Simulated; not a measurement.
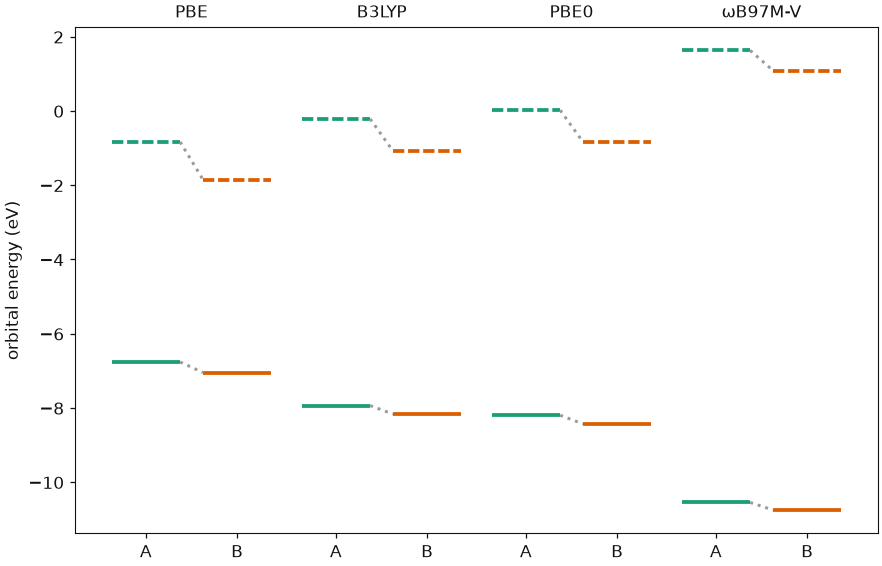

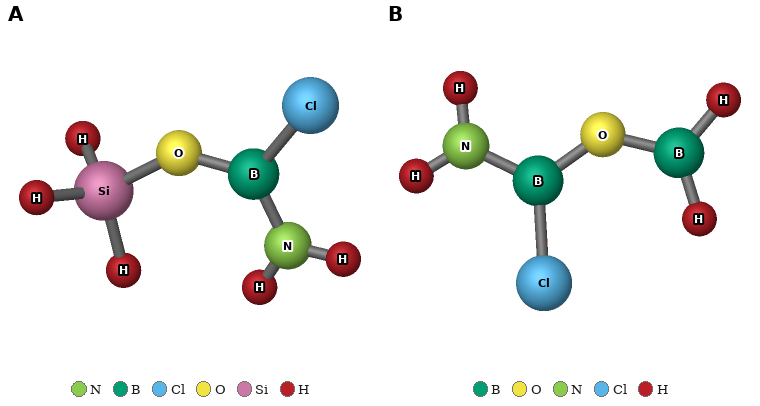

One change: A, BSiNH₅OCl (SMILES NB(Cl)O[SiH3]), becomes B, B₂NH₄OCl (SMILES BOB(N)Cl). SiH₃ on O is replaced by BH₂. HOMO (solid) and LUMO (dashed) computed in def2-TZVPP at PBE0-D4/def2-TZVP geometries, both minima by their frequencies, gas phase. Empty levels above zero depend strongly on the basis.

Q: What does the change do to HOMO and LUMO?

A: PBE: the HOMO falls by 0.28 eV, the LUMO falls by 1.01 eV, and the separation goes from 5.93 to 5.20 eV. B3LYP: the HOMO falls by 0.23 eV, the LUMO falls by 0.86 eV, and the separation goes from 7.72 to 7.09 eV. PBE0: the HOMO falls by 0.23 eV, the LUMO falls by 0.85 eV, and the separation goes from 8.22 to 7.60 eV. ωB97M-V: the HOMO falls by 0.20 eV, the LUMO falls by 0.54 eV, and the separation goes from 12.18 to 11.84 eV.

Q: Do the functionals agree on the effect?

A: They agree on the direction for both levels; the HOMO shift lies between −0.28 and −0.20 eV and the LUMO shift between −1.01 and −0.54 eV, while the separations themselves differ by up to 6.6 eV between functionals.

Known limits of this run: one conformer of each flexible molecule.
